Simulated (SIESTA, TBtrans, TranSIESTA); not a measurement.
## 3 layers of LiF(001) between Ag(100) leads (relaxed at zero bias, lead layers held): electron transport

A study of how the conductance of 3 layers of LiF(001) between Ag(100) leads (relaxed at zero bias, lead layers held) changes with the level of theory. The current runs along the third cell vector; the first and last atoms are layers of the leads.

Main program and level: SIESTA 5.4.2, TranSIESTA 5.4.2 and TBtrans 5.4.2; PBE, numerical atomic orbitals (DZP), PseudoDojo norm-conserving files converted to PSML; other levels are named step by step, in the first sound run; inputs show where later runs differ.

### Step 1. The starting structure

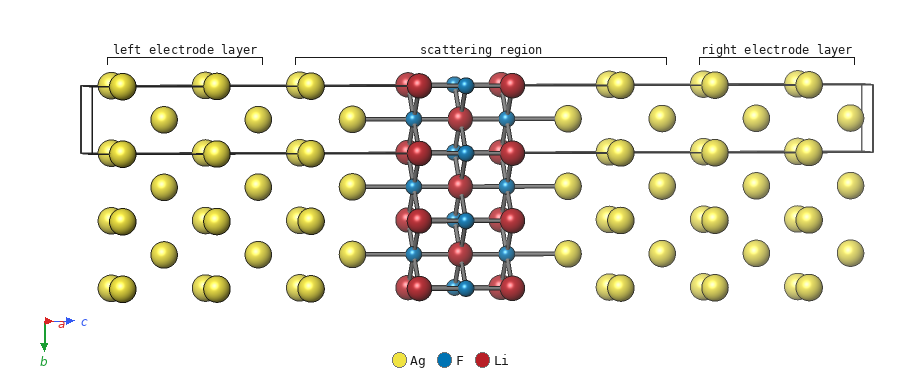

The starting structure, seen from the side, with the c axis across the page (silver yellow, fluorine blue, lithium red). 1×3×1 cells are drawn. Some periodic images of atoms are drawn too.

The cell holds 19 atoms: 13 Ag, 3 F and 3 Li. Its edges and angles: a = 2.934 Å, b = 2.934 Å, c = 34.400 Å, α = 90.0°, β = 90.0°, γ = 90.0°. Regions: left electrode layer, 4 atoms (4 Ag); scattering region, 11 atoms (5 Ag, 3 F and 3 Li); right electrode layer, 4 atoms (4 Ag). The structure's axis is c.

### Step 2. Relaxation with the leads held

The cell was put together by a script, and a conductance hangs on how the channel binds, so the channel relaxes first, in a cell of fixed length. The input lists the atoms that are held; the electrode layers are among them, since they must match the electrode run.

File RELAX.fdf:

```
SystemLabel RELAX
NumberOfAtoms 19
NumberOfSpecies 3
%block ChemicalSpeciesLabel
  1 47 Ag
  2 9 F
  3 3 Li
%endblock ChemicalSpeciesLabel
LatticeConstant 1.0 Ang
%block LatticeVectors
  2.934493 0.000000 0.000000
  0.000000 2.934493 0.000000
  0.000000 0.000000 34.400000
%endblock LatticeVectors
AtomicCoordinatesFormat Ang
%block AtomicCoordinatesAndAtomicSpecies
  0.000000 0.000000 1.037500 1
  1.467247 1.467247 3.112500 1
  0.000000 0.000000 5.187500 1
  1.467247 1.467247 7.262500 1
  0.000000 0.000000 9.337500 1
  1.467247 1.467247 11.412500 1
  1.467247 1.467247 14.112500 2
  0.000000 0.000000 14.112500 3
  0.000000 0.000000 16.162500 2
  1.467247 1.467247 16.162500 3
  1.467247 1.467247 18.212500 2
  0.000000 0.000000 18.212500 3
  1.467247 1.467247 20.912500 1
  0.000000 0.000000 22.987500 1
  1.467247 1.467247 25.062500 1
  0.000000 0.000000 27.137500 1
  1.467247 1.467247 29.212500 1
  0.000000 0.000000 31.287500 1
  1.467247 1.467247 33.362500 1
%endblock AtomicCoordinatesAndAtomicSpecies
XC.Functional GGA
XC.Authors PBE
PAO.BasisSize DZP
PAO.EnergyShift 0.01 Ry
PAO.SplitNorm 0.15
Mesh.Cutoff 250 Ry
ElectronicTemperature 800 K
Spin non-polarized
MaxSCFIterations 70
SCF.MustConverge true
SCF.DM.Tolerance 0.001
SCF.H.Tolerance 0.01 eV
SCF.Mixer.Method Pulay
SCF.Mixer.Weight 0.05
SCF.Mixer.History 10
WriteMullikenPop 1
PAO.Polarization.NonPerturbative true
%block kgrid.MonkhorstPack
  6 0 0 0.0
  0 6 0 0.0
  0 0 2 0.0
%endblock kgrid.MonkhorstPack
Diag.ParallelOverK true
MD.TypeOfRun Broyden
MD.Steps 16
MD.MaxForceTol 0.08 eV/Ang
MD.MaxDispl 0.15 Ang
Geometry.Must.Converge false
WriteForces true
WriteMDXmol true
%block Geometry.Constraints
  atom [1 -- 4]
  atom [16 -- 19]
%endblock Geometry.Constraints
```

Launch:

```console
> OMP_NUM_THREADS=1 mpirun -n 4 siesta RELAX.fdf > relax.out
```

Output:

```text
[set-up: chosen lines alone; mixer, timer, moment and ruler lines and repeats of a warning are left out throughout]
                           *  WELCOME TO SIESTA  *
reinit: Reading from file RELAX.fdf
reinit: System Label: RELAX
Semicore shell(s) with  8 electrons included in the valence for Ag
Semicore shell(s) with  2 electrons included in the valence for Li
%block PAO.Basis                 # Define Basis set
# WARNING: This information might be incomplete!
Ag                    5                    # Species label, number of l-shells
 n=4   0   1                         # n, l, Nzeta
   2.481
   1.000
 n=5   0   2                         # n, l, Nzeta
   6.899      5.057
   1.000      1.000
 n=4   1   1                         # n, l, Nzeta
   2.799
   1.000
 n=5   1   1                         # n, l, Nzeta
   6.899
   1.000
 n=4   2   2                         # n, l, Nzeta
   4.369      2.859
   1.000      1.000
F                     3                    # Species label, number of l-shells
 n=2   0   2                         # n, l, Nzeta
   3.215      2.050
   1.000      1.000
 n=2   1   2                         # n, l, Nzeta
   3.929      2.489
   1.000      1.000
 n=3   2   1                         # n, l, Nzeta
   3.929
   1.000
Li                    3                    # Species label, number of l-shells
 n=1   0   1                         # n, l, Nzeta
   2.447
   1.000
 n=2   0   2                         # n, l, Nzeta
   8.986      6.783
   1.000      1.000
 n=2   1   1                         # n, l, Nzeta
   8.986
   1.000
%endblock PAO.Basis
siesta: System type = bulk
initatomlists: Number of atoms, orbitals, and projectors:     19   304   297
redata: Spin configuration                          = none
redata: Mesh Cutoff                                 =   250.0000 Ry
redata: Max. number of SCF Iter                     =       70
Total number of electrons:   277.000000
siesta: k-grid: Number of k-points = 46
  [ 1 -- 4 ]
  [ 16 -- 19 ]
                        Begin Broyden opt. move =      0
Attempting to read DM from file... Failed...
InitMesh: MESH = 30 x 30 x 360 = 324000
InitMesh: Mesh cutoff (required, used) =   250.000   288.854 Ry
[...]
iscf     Eharris(eV)        E_KS(eV)     FreeEng(eV)     dDmax    Ef(eV) dHmax(eV)
   scf:    1   -56225.142468   -57034.657372   -57034.737807  1.493811 -0.831354180.388442
   scf:    2   -40973.995573   -52506.576696   -52506.723874  2.771993 -0.040637564.498117
   scf:    3   -56070.003272   -57308.172763   -57308.240248  2.993604 -1.540906 98.140665
   scf:    4   -57431.957175   -57394.983390   -57395.089046  0.184824 -1.788171 26.931620
   scf:    5   -57423.518981   -57410.503478   -57410.597958  0.153619 -2.119083 16.824161
   scf:    6   -57433.740599   -57428.423312   -57428.487087  0.435074 -3.033635 11.337790
   scf:    7   -57429.064015   -57428.982568   -57429.045281  0.034673 -3.084402 11.003863
   scf:    8   -57431.311165   -57430.534682   -57430.600156  0.121039 -3.240632  7.827672
   scf:    9   -57431.258527   -57430.952625   -57431.020723  0.011159 -3.199613  4.843269
   scf:   10   -57430.771787   -57431.101329   -57431.171028  0.027195 -3.094898  2.246845
   scf:   11   -57431.161154   -57431.177503   -57431.246471  0.009082 -3.132577  0.886179
   scf:   12   -57431.129049   -57431.164938   -57431.234379  0.023657 -3.133444  1.106266
   scf:   13   -57431.187862   -57431.184243   -57431.253618  0.010572 -3.126584  0.428035
   scf:   14   -57431.169236   -57431.179761   -57431.249487  0.018032 -3.146253  0.849515
[... further lines left out ...]
   scf:    8   -57431.190588   -57431.190585   -57431.260114  0.000031 -3.160106  0.011210
   scf:    9   -57431.190579   -57431.190584   -57431.260115  0.000035 -3.160084  0.007358
SCF Convergence by DM+H criterion
max |DM_out - DM_in|         :     0.0000349666
max |H_out - H_in|      (eV) :     0.0073582493
SCF cycle converged after 9 iterations
[...]
siesta: E_KS(eV) =           -57431.1906
[...]
Max    0.158376    constrained
[...]
Begin Broyden opt. move =      2
[...]
InitMesh: MESH = 30 x 30 x 360 = 324000
InitMesh: Mesh cutoff (required, used) =   250.000   288.854 Ry
[...]
iscf     Eharris(eV)        E_KS(eV)     FreeEng(eV)     dDmax    Ef(eV) dHmax(eV)
   scf:    1   -57431.174033   -57431.191040   -57431.259790  0.030577 -3.176978  0.951490
   scf:    2   -57308.332142   -57390.494663   -57390.542856  0.075311 -3.261887 57.465341
   scf:    3   -57432.018047   -57431.197788   -57431.265971  0.073519 -3.178152  0.689658
   scf:    4   -57431.202326   -57431.203334   -57431.271572  0.000952 -3.177832  0.282154
   scf:    5   -57431.203689   -57431.204177   -57431.272408  0.000427 -3.176976  0.113781
   scf:    6   -57431.197414   -57431.202334   -57431.270324  0.000711 -3.175686  0.428381
   scf:    7   -57431.195063   -57431.202706   -57431.270824  0.000960 -3.174601  0.373466
   scf:    8   -57431.205078   -57431.204570   -57431.272607  0.000401 -3.174546  0.057922
   scf:    9   -57431.204578   -57431.204646   -57431.272623  0.000418 -3.173864  0.056885
   scf:   10   -57431.203593   -57431.204393   -57431.272378  0.000290 -3.173156  0.150286
mix: Pulay -- inversion failed, > SVD [rank/size] 5 / 9
   scf:   11   -57431.204798   -57431.204698   -57431.272663  0.000170 -3.173347  0.023793
   scf:   12   -57431.204256   -57431.204587   -57431.272522  0.000229 -3.173300  0.107966
   scf:   13   -57431.204692   -57431.204712   -57431.272672  0.000124 -3.173128  0.002409
SCF Convergence by DM+H criterion
max |DM_out - DM_in|         :     0.0001239798
max |H_out - H_in|      (eV) :     0.0024085122
SCF cycle converged after 13 iterations
[...]
siesta: E_KS(eV) =           -57431.2047
[...]
Max    0.093563    constrained
[...]
Begin Broyden opt. move =      3
[...]
InitMesh: MESH = 30 x 30 x 360 = 324000
InitMesh: Mesh cutoff (required, used) =   250.000   288.854 Ry
[...]
iscf     Eharris(eV)        E_KS(eV)     FreeEng(eV)     dDmax    Ef(eV) dHmax(eV)
   scf:    1   -57431.067301   -57431.166090   -57431.234377  0.006529 -3.170605  1.738749
   scf:    2   -57057.754305   -57307.476002   -57307.538910  0.123241 -3.547216101.269841
   scf:    3   -57434.711395   -57431.197789   -57431.265515  0.120865 -3.173508  0.889476
   scf:    4   -57431.200627   -57431.202861   -57431.270667  0.000983 -3.173207  0.554825
   scf:    5   -57431.207555   -57431.206146   -57431.274007  0.000559 -3.172982  0.149883
   scf:    6   -57431.205942   -57431.206346   -57431.274226  0.000315 -3.172867  0.072996
   scf:    7   -57431.205738   -57431.206283   -57431.274100  0.000257 -3.173101  0.125213
   scf:    8   -57431.205697   -57431.206316   -57431.274163  0.000330 -3.173013  0.104409
   scf:    9   -57431.206520   -57431.206483   -57431.274300  0.000134 -3.173294  0.002701
SCF Convergence by DM+H criterion
max |DM_out - DM_in|         :     0.0001336752
max |H_out - H_in|      (eV) :     0.0027014745
SCF cycle converged after 9 iterations
[...]
siesta: E_KS(eV) =           -57431.2065
[...]
Max    0.070601    constrained
[...]
outcoor: Relaxed atomic coordinates (Ang):
[...]
siesta: Final energy (eV):
siesta:  Band Struct. =   -8695.117126
siesta:       Kinetic =   20493.068996
siesta:       Hartree =   39076.168039
siesta:         Edftu =       0.000000
siesta:       Eso     =       0.000000
siesta:    Ext. field =       0.000000
siesta:         Exch. =   -8302.408007
siesta:         Corr. =    -480.005501
siesta:     Bulk bias =       0.000000
siesta:   Exch.-corr. =   -8782.413508
siesta:  Ion-electron =  -99798.797624
siesta:       Ion-ion =   -8419.232386
siesta:       Ekinion =       0.000000
siesta: D3 dispersion =       0.000000
siesta:         Total =  -57431.206483
siesta:         Fermi =      -3.173294
[...]
WARNING: BASIS_ENTHALPY and BASIS_HARRIS_ENTHALPY files are deprecated. They will be removed in future releases.
[...]
Mulliken Atomic Populations:
Atom #   charge [q] valence [e]  Species
     1     0.002002   18.997998  Ag
     2    -0.001508   19.001508  Ag
     3     0.000288   18.999712  Ag
     4     0.000306   18.999694  Ag
     5    -0.074471   19.074471  Ag
     6     0.146941   18.853059  Ag
     7    -0.342621    7.342621  F
     8     0.247709    2.752291  Li
     9    -0.382022    7.382022  F
    10     0.427148    2.572852  Li
    11    -0.342408    7.342408  F
    12     0.247608    2.752392  Li
    13     0.146840   18.853160  Ag
    14    -0.074046   19.074046  Ag
    15     0.000144   18.999856  Ag
    16    -0.000011   19.000011  Ag
    17    -0.001307   19.001307  Ag
    18     0.001967   18.998033  Ag
    19    -0.002557   19.002557  Ag
--------------------
 Total    -0.000000
[...]
Job completed
Job completed
```

It took 97 s on 4 MPI ranks of Arm Neoverse V2, shared host; peak memory 0.98 GiB.

Relaxation path:

```csv
step,energy less that of the first step (eV)
1,0.0000
2,-0.0036
3,-0.0177
```

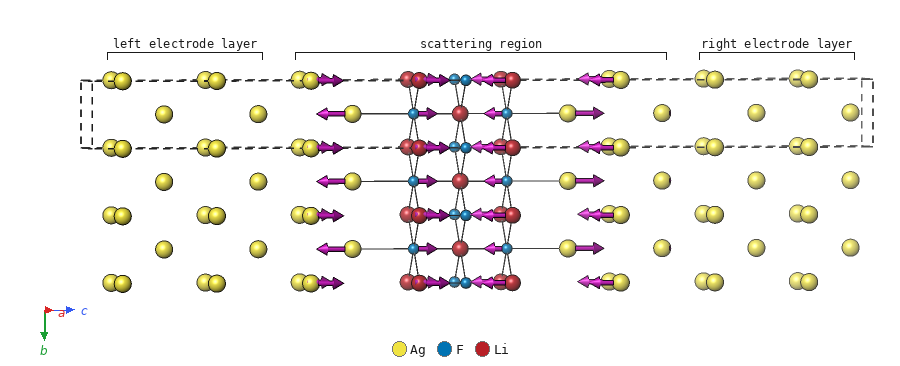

Displacements in the relaxation, exaggerated; the longest in the cell stands for 0.03 Å. 1×3×1 cells are drawn. Some periodic images of atoms are drawn too.

The atoms that moved most (Å):

```csv
atom,dx,dy,dz,length
Ag13,0.000,0.000,0.032,0.032
Ag6,0.000,0.000,-0.032,0.032
Ag5,0.000,0.000,0.029,0.029
Ag14,0.000,0.000,-0.028,0.028
Li8,0.000,0.000,0.027,0.027
Li12,0.000,0.000,-0.027,0.027
F7,0.000,0.000,0.022,0.022
F11,0.000,0.000,-0.021,0.021
```

Final coordinates:

```xyz
19
Lattice="2.9345 0.0000 0.0000 0.0000 2.9345 0.0000 0.0000 0.0000 34.4000" Properties=species:S:1:pos:R:3 pbc="T T T"
Ag    0.0000    0.0000    1.0375
Ag    1.4672    1.4672    3.1125
Ag    0.0000    0.0000    5.1875
Ag    1.4672    1.4672    7.2625
Ag    0.0000    0.0000    9.3661
Ag    1.4672    1.4672   11.3804
F     1.4672    1.4672   14.1343
Li    0.0000    0.0000   14.1395
F     0.0000    0.0000   16.1622
Li    1.4672    1.4672   16.1623
F     1.4672    1.4672   18.1916
Li    0.0000    0.0000   18.1856
Ag    1.4672    1.4672   20.9447
Ag    0.0000    0.0000   22.9599
Ag    1.4672    1.4672   25.0644
Ag    0.0000    0.0000   27.1375
Ag    1.4672    1.4672   29.2125
Ag    0.0000    0.0000   31.2875
Ag    1.4672    1.4672   33.3625
```

This step gave:

| Property | Result |
| --- | --- |
| free energy | -57431.2743 eV |
| Fermi energy | -3.173 eV |
| orbitals | 304 |
| largest force component on a free atom | 0.07060 eV/Å |
| geometry steps | 4 |

The path lists 3 of the run's 4 geometries; the energy of the last one is missing from the table. From the first geometry to the last the energy changes by -0.0195 eV.

### Step 3. The electrode

This step: PBE, numerical atomic orbitals (DZP), PseudoDojo norm-conserving files converted to PSML; periodic bulk run (SIESTA 5.4.2).

System of this step: principal layer of the lead. It takes space group Fm-3m (No. 225, cubic). Conventional cell: a = 4.150 Å, b = 4.150 Å, c = 4.150 Å, α = 90.00°, β = 90.00°, γ = 90.00°. Ag has 12 Ag at 2.93 Å nearest.

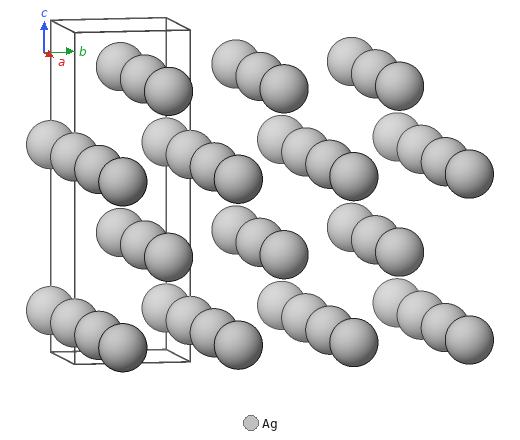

The cell of this step (silver light grey). 3×3×1 cells are drawn. Some periodic images of atoms are drawn too.

First the electrode alone: a periodic run of one principal layer, saved for the self-energies. Its Fermi level is the reference for all that follows.

File ELEC.fdf:

```
SystemLabel ELEC
NumberOfAtoms 4
NumberOfSpecies 3
%block ChemicalSpeciesLabel
  1 47 Ag
  2 9 F
  3 3 Li
%endblock ChemicalSpeciesLabel
LatticeConstant 1.0 Ang
%block LatticeVectors
  2.934493 0.000000 0.000000
  0.000000 2.934493 0.000000
  0.000000 0.000000 8.300000
%endblock LatticeVectors
AtomicCoordinatesFormat Ang
%block AtomicCoordinatesAndAtomicSpecies
  0.000000 0.000000 1.037500 1
  1.467247 1.467247 3.112500 1
  0.000000 0.000000 5.187500 1
  1.467247 1.467247 7.262500 1
%endblock AtomicCoordinatesAndAtomicSpecies
XC.Functional GGA
XC.Authors PBE
PAO.BasisSize DZP
PAO.EnergyShift 0.01 Ry
PAO.SplitNorm 0.15
Mesh.Cutoff 300 Ry
ElectronicTemperature 300 K
Spin non-polarized
MaxSCFIterations 200
SCF.MustConverge true
SCF.DM.Tolerance 0.0001
SCF.H.Tolerance 0.001 eV
SCF.Mixer.Method Pulay
SCF.Mixer.Weight 0.05
SCF.Mixer.History 10
WriteMullikenPop 1
PAO.Polarization.NonPerturbative true
%block kgrid.MonkhorstPack
  10 0 0 0.0
  0 10 0 0.0
  0 0 12 0.0
%endblock kgrid.MonkhorstPack
Diag.ParallelOverK true
TS.HS.Save true
TS.DE.Save true
```

Launch:

```console
> OMP_NUM_THREADS=1 mpirun -n 4 siesta ELEC.fdf > dzp.lead.out
```

Output:

```text
[set-up: chosen lines alone; mixer, timer, moment and ruler lines and repeats of a warning are left out throughout]
                           *  WELCOME TO SIESTA  *
reinit: Reading from file ELEC.fdf
reinit: System Label: ELEC
Semicore shell(s) with  8 electrons included in the valence for Ag
Semicore shell(s) with  2 electrons included in the valence for Li
%block PAO.Basis                 # Define Basis set
# WARNING: This information might be incomplete!
Ag                    5                    # Species label, number of l-shells
 n=4   0   1                         # n, l, Nzeta
   2.481
   1.000
 n=5   0   2                         # n, l, Nzeta
   6.899      5.057
   1.000      1.000
 n=4   1   1                         # n, l, Nzeta
   2.799
   1.000
 n=5   1   1                         # n, l, Nzeta
   6.899
   1.000
 n=4   2   2                         # n, l, Nzeta
   4.369      2.859
   1.000      1.000
F                     3                    # Species label, number of l-shells
 n=2   0   2                         # n, l, Nzeta
   3.215      2.050
   1.000      1.000
 n=2   1   2                         # n, l, Nzeta
   3.929      2.489
   1.000      1.000
 n=3   2   1                         # n, l, Nzeta
   3.929
   1.000
Li                    3                    # Species label, number of l-shells
 n=1   0   1                         # n, l, Nzeta
   2.447
   1.000
 n=2   0   2                         # n, l, Nzeta
   8.986      6.783
   1.000      1.000
 n=2   1   1                         # n, l, Nzeta
   8.986
   1.000
%endblock PAO.Basis
siesta: System type = bulk
initatomlists: Number of atoms, orbitals, and projectors:      4    76    72
redata: Spin configuration                          = none
redata: Mesh Cutoff                                 =   300.0000 Ry
redata: Max. number of SCF Iter                     =      200
Total number of electrons:    76.000000
siesta: k-grid: Number of k-points = 660
Attempting to read DM from file... Failed...
InitMesh: MESH = 32 x 32 x 90 = 92160
InitMesh: Mesh cutoff (required, used) =   300.000   324.961 Ry
[...]
iscf     Eharris(eV)        E_KS(eV)     FreeEng(eV)     dDmax    Ef(eV) dHmax(eV)
   scf:    1   -16813.320232   -16851.165799   -16851.169109  1.344893 -0.320933 13.184916
   scf:    2   -16860.070717   -16855.728457   -16855.730987  0.179246 -0.621966 11.371244
   scf:    3   -16873.970710   -16868.509598   -16868.513023  0.853239 -1.947045  0.536641
   scf:    4   -16868.221364   -16868.425286   -16868.428471  0.082885 -2.102119  0.939258
   scf:    5   -16868.576825   -16868.511838   -16868.515224  0.074983 -2.140348  0.404751
   scf:    6   -16868.531860   -16868.528106   -16868.531487  0.037732 -2.114794  0.048035
   scf:    7   -16868.525503   -16868.527459   -16868.530846  0.013138 -2.123498  0.095260
   scf:    8   -16868.528783   -16868.528383   -16868.531768  0.007188 -2.115453  0.001961
mix: Pulay -- inversion failed, > SVD [rank/size] 4 / 7
   scf:    9   -16868.528383   -16868.528383   -16868.531768  0.000255 -2.115232  0.001056
   scf:   10   -16868.528383   -16868.528383   -16868.531768  0.000068 -2.115239  0.001562
   scf:   11   -16868.528383   -16868.528383   -16868.531768  0.000012 -2.115244  0.001638
   scf:   12   -16868.528383   -16868.528383   -16868.531768  0.000021 -2.115249  0.001446
   scf:   13   -16868.528383   -16868.528383   -16868.531769  0.000145 -2.115308  0.000026
   scf:   14   -16868.528383   -16868.528383   -16868.531769  0.000000 -2.115308  0.000023
SCF Convergence by DM+H criterion
max |DM_out - DM_in|         :     0.0000004717
max |H_out - H_in|      (eV) :     0.0000234105
SCF cycle converged after 14 iterations
[...]
siesta: E_KS(eV) =           -16868.5284
[...]
Max    0.003263    constrained
[...]
siesta: Final energy (eV):
siesta:  Band Struct. =   -2409.512007
siesta:       Kinetic =    5764.240798
siesta:       Hartree =    3974.361372
siesta:         Edftu =       0.000000
siesta:       Eso     =       0.000000
siesta:    Ext. field =       0.000000
siesta:         Exch. =   -2381.760631
siesta:         Corr. =    -137.866713
siesta:     Bulk bias =       0.000000
siesta:   Exch.-corr. =   -2519.627344
siesta:  Ion-electron =  -14013.649725
siesta:       Ion-ion =  -10073.853485
siesta:       Ekinion =       0.000000
siesta: D3 dispersion =       0.000000
siesta:         Total =  -16868.528383
siesta:         Fermi =      -2.115308
[...]
WARNING: BASIS_ENTHALPY and BASIS_HARRIS_ENTHALPY files are deprecated. They will be removed in future releases.
[...]
Mulliken Atomic Populations:
Atom #   charge [q] valence [e]  Species
     1    -0.000000   19.000000  Ag
     2     0.000000   19.000000  Ag
     3    -0.000000   19.000000  Ag
     4     0.000000   19.000000  Ag
--------------------
 Total    -0.000000
[...]
Job completed
Job completed
```

Run time: 14 s. Hardware: 4 MPI ranks; peak memory 0.71 GiB.

This step gave:

```
free energy                                    : -16868.5318 eV
Fermi energy                                   : -2.115 eV
orbitals                                       : 76
largest coupling past the next principal layer : 0 eV
```

SIESTA lists orbital radii in bohr. The longest on the lead's atoms, 6.90 bohr, is 3.65 Å, so two such orbitals overlap up to 7.30 Å; the nearest atoms of layers two apart are 10.58 Å apart. The projectors of the pseudopotentials let the Hamiltonian reach a little farther than the overlap.

The open system couples each principal layer to its neighbours alone. The stored Hamiltonian has no element past the next layer.

(Continued in part 2 of 3.)

[Logs are printed without paths, hosts, clocks, repeated set-up lines and the standing remarks that a program may print on its own settings, such as how far it seeks lower states.]

[Hosts, paths, dates, database ids (printed as entryN), source tags and the programs' standing remarks are cut or masked in the printed files.]

[The hand estimate by Mott's formula is printed only where it lies within 25 % of the full integral.]
